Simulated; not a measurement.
# Geometry relaxation of Mo (part 1 of 2)

- system: Mo (slab, 5 atoms in the cell)
- method: DFT, LDA, dispersion d3bjatm, plane waves, PAW, no spin polarisation

Figures and captions count atoms from 1; the log counts them from 0 in places.

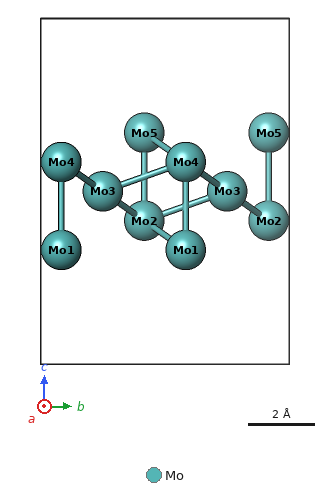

Figure 1. The structure as given in the input (ball-and-stick view of the 1 × 2 repeat of the cell, with the vacuum cut short, along the a axis; atoms are numbered from 1 in the order of the input).

## The input
```yaml
crystal:
  lattice:
    - [4.3999059555, 0.0, 0.0]
    - [-2.1999529778, 3.8104303317, 0.0]
    - [0.0, 0.0, 19.5925]
  atoms:
    - { symbol: Mo, position: [0.833333333, 0.166666667, 0.4083193016] }
    - { symbol: Mo, position: [0.166666667, 0.833333333, 0.4541596507] }
    - { symbol: Mo, position: [0.5, 0.5, 0.5] }
    - { symbol: Mo, position: [0.833333333, 0.166666667, 0.5458403493] }
    - { symbol: Mo, position: [0.166666667, 0.833333333, 0.5916806984] }
kpoints:
  mp_grid: { grid: [11, 11, 1] }
scf:
  occupations: { method: fermi_dirac, width: 0.08 }
hamiltonian:
  xc: lda
  pseudopotentials: { kind: paw }
  dispersion: d3bjatm
output:
  forces: true
  stress: true
  eigenvalues: true
relax:
  f_tol: 0.01
  max_steps: 40
efield:
  axis: 3
  amplitude: 0
  dipole_correction: true
```

Run on 2 threads of Intel Xeon @ 2.90GHz (Ice Lake), 64 GiB of memory available, shared host.

Run as:
```bash
dft run input.yaml --threads 2 --pin off --max-ram 4096MiB --backend cpu --events-out ev --progress --plain --runs-dir out
```

## The program's output
```
Warning: the engine holds no damping parameters fitted to this dispersion correction and functional, so the run takes those fitted to pbe (hamiltonian.dispersion, under Limitations)
Warning: output.stress: scf.convergence.dr2_threshold = 1e-7 eV (the SCF's general default) is looser than the 5e-10 eV advised for a printed stress (1e-10 eV for each atom of the cell: 5). What an SCF threshold leaves in a stress goes as its square root, and in the free energy as the threshold itself, and one threshold admits the most on a small cell: of the crystals measured, under no hybrid functional and no lock of the moments, on runs that ended without the residual-converged pass, on stresses that held no estimate of that error, the worst erred by over 100 MPa in a component at 1e-7 eV an atom and by under 5 at 1e-10. Every solve of this run answers to scf.convergence.dr2_threshold, and the tensor of one is reported: a single SCF on the reported geometry and on this run's grids (its basis.xc_grid and basis.ecutrho_ratio typed), with scf.convergence.dr2_threshold at 5e-10 eV or tighter, prints it and tightens no other solve. Else set scf.convergence.dr2_threshold to 5e-10 eV or tighter. The threshold is an SCF's pass mark: one that does not reach it within its budget of iterations ends unconverged, or closes short of it on a stop that the run arms, and scf.convergence.dr2_threshold's page says what that costs each kind of run
Engine: dft, x86_64-unknown-linux-gnu
Pseudopotentials: kind: paw
Pseudopotential: Mo, paw, valence charge 14, recommended cutoff 420 eV (normal), Mo.paw
Functional definition: SPW92
  exchange = slater_x
  correlation = pw_c
Crystal: 5 atoms, lattice volume = 328.479 Å³
Basis set: ecut = 420 eV, 6431 PW (Γ)
Bands: 42, of which v1, the nominal top of the filled ones, is band 35 counted from 1 (34 counted from 0)
Symmetry: 6 space group operations
k-points: 16 of 121 (time reversal used)
Non-local potential: Mo, projectors of the file, l = 0: 3, l = 1: 2, l = 2: 2, l = 3: 1
PAW form: soft (Blöchl's): semilocal exchange-correlation on the pseudo side does not see the compensation charge
PAW frozen core: Mo, regenerated for the run's functional, and the local potential with it (the file was generated under x = pbe(κ = 0.804, μ = 0.2195149727645171), c = pbe(β = 0.06672455060314922))
PAW one-centre angular grid: Mo, 590 points (default); XC on 64 Gauss nodes
Initial density: superposition of atomic densities (neutral atoms: chi_scale 0, normalization atom), corrected by the library's trained network
Initial wavefunctions: pseudopotential atomic-orbital guess
Functional: x = slater, c = lda
SCF iter   1: F=—  HF=-24208.275980 eV  |F-HF|=—  |Δ(HF+E_count)|=         —  Δρ=6.70e-3  dr2=1.95e-1  ethr=1.77e-3  p=0.000 e·Å  D=1.06e-13 V/Å  ΔV_dip=-0.00 eV  dr2_dipole=2.93e-9  V_vac-E_F(+/−)=3.87/3.87 eV  ⟨swp⟩=8.7  Hψ=3174  notcnv=0
efield: sawtooth ramp at fractional position 0.9500 (placed from the atoms, in the widest stretch of the axis that holds none; the zero of the levels goes with the place), width 0.1000; the density the first Hamiltonian is built on has a dipole p = 0.000 e·Å; the dipole correction subtracts the counter field D = 1.06e-13 V/Å, which shifts the + side's vacuum level by -0.00 eV against the − side's; the planar-averaged density in the ramp window peaks in size at 1.3e-5 e/Å³
preconditioner: auto → LDOS  [metal: Δε(μ)=0.114 eV  Ē_g=3.235 eV  σ=0.080 eV  W_gap=0.34  n_scr=66 (ndim 8)  ℏωp=11.2 eV  f_vac=0.636  D(μ)=4.95/eV (n_scr^D=16)  β→1.0]
SCF iter   2: F=—  HF=-24208.279736 eV  |F-HF|=—  |Δ(HF+E_count)|=   3.76e-3  Δρ=5.63e-3  dr2=2.11e-1  ethr=2.79e-4  p=-0.000 e·Å  D=-1.63e-6 V/Å  ΔV_dip=0.00 eV  dr2_dipole=9.41e-9  V_vac-E_F(+/−)=3.94/3.94 eV  ⟨swp⟩=2.0  Hψ=1152  notcnv=0
SCF iter   3: F=—  HF=-24208.261777 eV  |F-HF|=—  |Δ(HF+E_count)|=   1.80e-2  Δρ=2.14e-3  dr2=3.21e-2  ethr=2.79e-4  p=0.000 e·Å  D=1.68e-8 V/Å  ΔV_dip=-0.00 eV  dr2_dipole=2.97e-10  V_vac-E_F(+/−)=3.95/3.95 eV  ⟨swp⟩=2.0  Hψ=1015  notcnv=0
SCF iter   4: F=—  HF=-24208.259053 eV  |F-HF|=—  |Δ(HF+E_count)|=   2.72e-3  Δρ=3.92e-4  dr2=2.24e-3  ethr=4.59e-5  p=0.000 e·Å  D=2.76e-8 V/Å  ΔV_dip=-0.00 eV  dr2_dipole=5.39e-11  V_vac-E_F(+/−)=3.97/3.97 eV  ⟨swp⟩=2.0  Hψ=895  notcnv=0
SCF iter   5: F=—  HF=-24208.259174 eV  |F-HF|=—  |Δ(HF+E_count)|=   1.21e-4  Δρ=1.33e-4  dr2=1.66e-4  ethr=3.19e-6  p=0.000 e·Å  D=1.05e-7 V/Å  ΔV_dip=-0.00 eV  dr2_dipole=4.83e-14  V_vac-E_F(+/−)=3.99/3.99 eV  ⟨swp⟩=2.4  Hψ=906  notcnv=0
SCF iter   6: F=—  HF=-24208.259158 eV  |F-HF|=—  |Δ(HF+E_count)|=   1.54e-5  Δρ=6.12e-5  dr2=6.33e-5  ethr=2.37e-7  p=-0.000 e·Å  D=-3.17e-7 V/Å  ΔV_dip=0.00 eV  dr2_dipole=1.59e-11  V_vac-E_F(+/−)=4.01/4.01 eV  ⟨swp⟩=2.1  Hψ=1013  notcnv=0
SCF iter   7: F=—  HF=-24208.259149 eV  |F-HF|=—  |Δ(HF+E_count)|=   9.10e-6  Δρ=2.25e-5  dr2=4.16e-6  ethr=9.05e-8  p=-0.000 e·Å  D=-2.79e-7 V/Å  ΔV_dip=0.00 eV  dr2_dipole=1.35e-13  V_vac-E_F(+/−)=4.02/4.02 eV  ⟨swp⟩=2.0  Hψ=912  notcnv=0
SCF iter   8: F=-24208.259150 eV  HF=-24208.259150 eV  |F-HF|=4.48e-8  |Δ(HF+E_count)|=   4.99e-7  Δρ=6.49e-6  dr2=3.30e-7  ethr=3.57e-9  p=-0.000 e·Å  D=-1.41e-7 V/Å  ΔV_dip=0.00 eV  dr2_dipole=1.03e-12  V_vac-E_F(+/−)=4.02/4.02 eV  ⟨swp⟩=7.8  Hψ=2887  notcnv=0
WARN: dispersion: an atom stands within reach of a switch of its C6 between two reference coordination numbers of its element: through that C6 alone, e_disp changes by 0.025 eV or more while the distances to its neighbours run over a stretch of 0.05 Å that contains this geometry (sites counted from 0 in the run's list of atoms or, in a supercell that it derives, in that cell's: here a list of 5) — site 0 (Mo): coordination number 6.303 (about 6.08 to 6.53 with every neighbour 0.05 Å farther or nearer), switch near 6.499 between the references 1.942 (weight 1.00) and 11.056 (weight 0.00), e_disp changing by some 0.14 eV; site 4 (Mo): coordination number 6.303 (about 6.08 to 6.53 with every neighbour 0.05 Å farther or nearer), switch near 6.499 between the references 1.942 (weight 1.00) and 11.056 (weight 0.00), e_disp changing by some 0.14 eV; some 0.27 eV in sum. This is how the published method behaves, and the energy and the forces stay consistent. Where you compare this geometry's total energy with another's, compare their components.e_disp too, and, where the geometries are yours to choose, keep both on one side of the switch, which a site's coordination number tells: a relaxation that ends in reach of it can search the other side under relax.adjacent_minimum: search, except where no move that the cell, the constraints and the symmetry allow carries the atom there
SCF 1 converged in 8 iterations: F = -24208.259150 eV  dr2 = 3.30e-7
  greatest PAW one-centre occupation: 0.999 electrons in one spin orbital (limit 2), on the Mo atom at site 1 (counted from 0), in its partial waves of l = 0
relax step   1: F+E_penalty+E_count = -24208.25914973 eV  Δ(F+E_penalty+E_count) = +0.000e0 eV  max|allowed force component| = 3.126e0 eV/Å  Δτ_max = 0.0000 Å  (8 SCF iters, dr2 threshold 2.50e-6 eV, accepted)
Initial density: handed on by an earlier stage of this run
Initial wavefunctions: those handed on with the density
iter 1 solved again at ethr=2.56e-3 eV; its pass at ethr=3.10e-3 eV (dr2=1.79e0 eV) is discarded
SCF iter   1: F=—  HF=-24209.123000 eV  |F-HF|=—  |Δ(HF+E_count)|=         —  Δρ=1.72e-2  dr2=1.83e0  ethr=2.56e-3  p=-0.000 e·Å  D=-1.41e-7 V/Å  ΔV_dip=0.00 eV  dr2_dipole=3.02e-12  V_vac-E_F(+/−)=4.01/4.01 eV  ⟨swp⟩=1.1  Hψ=3067  notcnv=0
efield: sawtooth ramp at fractional position 0.9500 (handed on by an earlier solve), width 0.1000; the density the first Hamiltonian is built on has a dipole p = -0.000 e·Å; the dipole correction subtracts the counter field D = -1.41e-7 V/Å, which shifts the + side's vacuum level by +0.00 eV against the − side's; the planar-averaged density in the ramp window peaks in size at 1.6e-6 e/Å³
preconditioner: auto → LDOS  [insulator: Δε(μ)=0.182 eV  Ē_g=3.591 eV  σ=0.080 eV  W_gap=0.52  n_scr=66 (ndim 8)  ℏωp=11.2 eV  f_vac=0.652  D(μ)=3.72/eV (n_scr^D=8)  ε∞_Penn≈10.8  β→1.0]
SCF iter   2: F=—  HF=-24209.464049 eV  |F-HF|=—  |Δ(HF+E_count)|=   3.41e-1  Δρ=2.34e-2  dr2=5.43e0  ethr=2.56e-3  p=-0.000 e·Å  D=-3.87e-7 V/Å  ΔV_dip=0.00 eV  dr2_dipole=3.48e-14  V_vac-E_F(+/−)=3.87/3.87 eV  ⟨swp⟩=3.3  Hψ=1616  notcnv=0  recentre
SCF iter   3: F=—  HF=-24208.962574 eV  |F-HF|=—  |Δ(HF+E_count)|=   5.01e-1  Δρ=7.32e-3  dr2=3.34e-1  ethr=2.56e-3  p=0.000 e·Å  D=1.35e-7 V/Å  ΔV_dip=-0.00 eV  dr2_dipole=3.37e-11  V_vac-E_F(+/−)=4.01/4.01 eV  ⟨swp⟩=3.1  Hψ=1328  notcnv=0
SCF iter   4: F=—  HF=-24208.924366 eV  |F-HF|=—  |Δ(HF+E_count)|=   3.82e-2  Δρ=1.36e-3  dr2=1.13e-2  ethr=4.77e-4  p=0.000 e·Å  D=8.22e-7 V/Å  ΔV_dip=-0.00 eV  dr2_dipole=3.68e-11  V_vac-E_F(+/−)=4.03/4.03 eV  ⟨swp⟩=2.4  Hψ=1090  notcnv=0
SCF iter   5: F=—  HF=-24208.923114 eV  |F-HF|=—  |Δ(HF+E_count)|=   1.25e-3  Δρ=4.57e-4  dr2=1.25e-3  ethr=1.62e-5  p=0.000 e·Å  D=1.05e-6 V/Å  ΔV_dip=-0.00 eV  dr2_dipole=8.09e-11  V_vac-E_F(+/−)=4.04/4.04 eV  ⟨swp⟩=2.7  Hψ=1091  notcnv=0
SCF iter   6: F=—  HF=-24208.923104 eV  |F-HF|=—  |Δ(HF+E_count)|=   9.33e-6  Δρ=1.29e-4  dr2=1.02e-4  ethr=1.79e-6  p=0.000 e·Å  D=5.16e-7 V/Å  ΔV_dip=-0.00 eV  dr2_dipole=1.72e-10  V_vac-E_F(+/−)=4.05/4.05 eV  ⟨swp⟩=2.3  Hψ=989  notcnv=0
SCF iter   7: F=-24208.923103 eV  HF=-24208.923127 eV  |F-HF|=2.41e-5  |Δ(HF+E_count)|=   2.31e-5  Δρ=6.36e-5  dr2=3.21e-5  ethr=1.43e-7  p=0.000 e·Å  D=1.27e-7 V/Å  ΔV_dip=-0.00 eV  dr2_dipole=1.13e-10  V_vac-E_F(+/−)=4.06/4.06 eV  ⟨swp⟩=6.4  Hψ=3320  notcnv=0
SCF 2 converged in 7 iterations: F = -24208.923103 eV  dr2 = 3.21e-5
relax step   2: F+E_penalty+E_count = -24208.92310333 eV  Δ(F+E_penalty+E_count) = -6.640e-1 eV  max|allowed force component| = 1.183e0 eV/Å  Δτ_max = 0.1964 Å  (7 SCF iters, dr2 threshold 1.00e-4 eV, accepted)
iter 1 solved again at ethr=4.50e-4 eV; its pass at ethr=3.10e-3 eV (dr2=3.15e-1 eV) is discarded
SCF iter   1: F=—  HF=-24209.052684 eV  |F-HF|=—  |Δ(HF+E_count)|=         —  Δρ=7.82e-3  dr2=3.14e-1  ethr=4.50e-4  p=0.000 e·Å  D=1.27e-7 V/Å  ΔV_dip=-0.00 eV  dr2_dipole=1.06e-10  V_vac-E_F(+/−)=4.06/4.06 eV  ⟨swp⟩=2.0  Hψ=2416  notcnv=0
efield: sawtooth ramp at fractional position 0.9500 (handed on by an earlier solve), width 0.1000; the density the first Hamiltonian is built on has a dipole p = 0.000 e·Å; the dipole correction subtracts the counter field D = 1.27e-7 V/Å, which shifts the + side's vacuum level by -0.00 eV against the − side's; the planar-averaged density in the ramp window peaks in size at 2.6e-6 e/Å³
preconditioner: auto → LDOS  [insulator: Δε(μ)=0.225 eV  Ē_g=3.737 eV  σ=0.080 eV  W_gap=0.60  n_scr=66 (ndim 8)  ℏωp=11.2 eV  f_vac=0.659  D(μ)=3.07/eV (n_scr^D=8)  ε∞_Penn≈10.0  β→1.0]
SCF iter   2: F=—  HF=-24209.128525 eV  |F-HF|=—  |Δ(HF+E_count)|=   7.58e-2  Δρ=1.07e-2  dr2=1.10e0  ethr=4.49e-4  p=0.000 e·Å  D=2.45e-7 V/Å  ΔV_dip=-0.00 eV  dr2_dipole=6.68e-10  V_vac-E_F(+/−)=3.99/3.99 eV  ⟨swp⟩=3.9  Hψ=1386  notcnv=0  recentre
SCF iter   3: F=—  HF=-24209.021898 eV  |F-HF|=—  |Δ(HF+E_count)|=   1.07e-1  Δρ=3.71e-3  dr2=7.75e-2  ethr=4.49e-4  p=0.000 e·Å  D=1.72e-7 V/Å  ΔV_dip=-0.00 eV  dr2_dipole=2.31e-11  V_vac-E_F(+/−)=4.06/4.06 eV  ⟨swp⟩=2.9  Hψ=1158  notcnv=0
SCF iter   4: F=—  HF=-24209.013742 eV  |F-HF|=—  |Δ(HF+E_count)|=   8.16e-3  Δρ=7.34e-4  dr2=2.88e-3  ethr=1.11e-4  p=0.000 e·Å  D=2.99e-7 V/Å  ΔV_dip=-0.00 eV  dr2_dipole=7.96e-12  V_vac-E_F(+/−)=4.06/4.06 eV  ⟨swp⟩=2.0  Hψ=925  notcnv=0
SCF iter   5: F=—  HF=-24209.013331 eV  |F-HF|=—  |Δ(HF+E_count)|=   4.11e-4  Δρ=2.01e-4  dr2=2.04e-4  ethr=4.11e-6  p=0.000 e·Å  D=3.84e-7 V/Å  ΔV_dip=-0.00 eV  dr2_dipole=8.40e-12  V_vac-E_F(+/−)=4.06/4.06 eV  ⟨swp⟩=2.9  Hψ=1146  notcnv=0
SCF iter   6: F=-24209.013342 eV  HF=-24209.013337 eV  |F-HF|=4.97e-6  |Δ(HF+E_count)|=   6.15e-6  Δρ=5.68e-5  dr2=1.28e-5  ethr=1.25e-7  p=0.000 e·Å  D=1.27e-7 V/Å  ΔV_dip=-0.00 eV  dr2_dipole=3.51e-11  V_vac-E_F(+/−)=4.07/4.07 eV  ⟨swp⟩=7.8  Hψ=3540  notcnv=0
SCF 3 converged in 6 iterations: F = -24209.013342 eV  dr2 = 1.28e-5
relax step   3: F+E_penalty+E_count = -24209.01334167 eV  Δ(F+E_penalty+E_count) = -9.024e-2 eV  max|allowed force component| = 3.905e-1 eV/Å  Δτ_max = 0.0852 Å  (6 SCF iters, dr2 threshold 8.75e-5 eV, accepted)
SCF iter   1: F=—  HF=-24209.023370 eV  |F-HF|=—  |Δ(HF+E_count)|=         —  Δρ=2.45e-3  dr2=2.63e-2  ethr=5.15e-4  p=0.000 e·Å  D=1.27e-7 V/Å  ΔV_dip=-0.00 eV  dr2_dipole=5.81e-11  V_vac-E_F(+/−)=4.08/4.08 eV  ⟨swp⟩=2.8  Hψ=1298  notcnv=0
efield: sawtooth ramp at fractional position 0.9500 (handed on by an earlier solve), width 0.1000; the density the first Hamiltonian is built on has a dipole p = 0.000 e·Å; the dipole correction subtracts the counter field D = 1.27e-7 V/Å, which shifts the + side's vacuum level by -0.00 eV against the − side's; the planar-averaged density in the ramp window peaks in size at 4.7e-6 e/Å³
preconditioner: auto → LDOS  [insulator: Δε(μ)=0.189 eV  Ē_g=3.659 eV  σ=0.080 eV  W_gap=0.53  n_scr=66 (ndim 8)  ℏωp=11.2 eV  f_vac=0.656  D(μ)=2.70/eV (n_scr^D=6)  ε∞_Penn≈10.4  β→1.0]
SCF iter   2: F=—  HF=-24209.025790 eV  |F-HF|=—  |Δ(HF+E_count)|=   2.42e-3  Δρ=2.22e-3  dr2=6.01e-2  ethr=3.76e-5  p=0.000 e·Å  D=4.11e-8 V/Å  ΔV_dip=-0.00 eV  dr2_dipole=3.33e-10  V_vac-E_F(+/−)=4.11/4.11 eV  ⟨swp⟩=3.8  Hψ=1555  notcnv=0
SCF iter   3: F=—  HF=-24209.020800 eV  |F-HF|=—  |Δ(HF+E_count)|=   4.99e-3  Δρ=9.55e-4  dr2=8.55e-3  ethr=3.76e-5  p=-0.000 e·Å  D=-8.33e-8 V/Å  ΔV_dip=0.00 eV  dr2_dipole=8.14e-11  V_vac-E_F(+/−)=4.08/4.08 eV  ⟨swp⟩=2.1  Hψ=994  notcnv=0
SCF iter   4: F=—  HF=-24209.020379 eV  |F-HF|=—  |Δ(HF+E_count)|=   4.21e-4  Δρ=3.81e-4  dr2=1.08e-3  ethr=1.22e-5  p=-0.000 e·Å  D=-8.79e-11 V/Å  ΔV_dip=0.00 eV  dr2_dipole=2.44e-13  V_vac-E_F(+/−)=4.08/4.08 eV  ⟨swp⟩=2.1  Hψ=901  notcnv=0
SCF iter   5: F=—  HF=-24209.020271 eV  |F-HF|=—  |Δ(HF+E_count)|=   1.08e-4  Δρ=4.73e-5  dr2=9.74e-6  ethr=1.54e-6  p=-0.000 e·Å  D=-2.69e-8 V/Å  ΔV_dip=0.00 eV  dr2_dipole=6.67e-14  V_vac-E_F(+/−)=4.09/4.09 eV  ⟨swp⟩=2.0  Hψ=864  notcnv=0
SCF iter   6: F=-24209.020272 eV  HF=-24209.020272 eV  |F-HF|=3.56e-7  |Δ(HF+E_count)|=   5.57e-7  Δρ=1.65e-5  dr2=1.44e-6  ethr=1.39e-8  p=-0.000 e·Å  D=-2.62e-8 V/Å  ΔV_dip=0.00 eV  dr2_dipole=3.65e-15  V_vac-E_F(+/−)=4.08/4.08 eV  ⟨swp⟩=9.5  Hψ=3273  notcnv=0
SCF 4 converged in 6 iterations: F = -24209.020272 eV  dr2 = 1.44e-6
  greatest PAW one-centre occupation: 0.999 electrons in one spin orbital (limit 2), on the Mo atom at site 3 (counted from 0), in its partial waves of l = 0
relax step   4: F+E_penalty+E_count = -24209.02027156 eV  Δ(F+E_penalty+E_count) = -6.930e-3 eV  max|allowed force component| = 2.853e-1 eV/Å  Δτ_max = 0.0283 Å  (6 SCF iters, dr2 threshold 1.66e-5 eV, accepted)
```

Timing: the run behind this (5 atoms in its input) took 46 s of wall time on 2 threads of Intel Xeon Platinum 8375C (Ice Lake). The machine was shared, and the program was a development build.
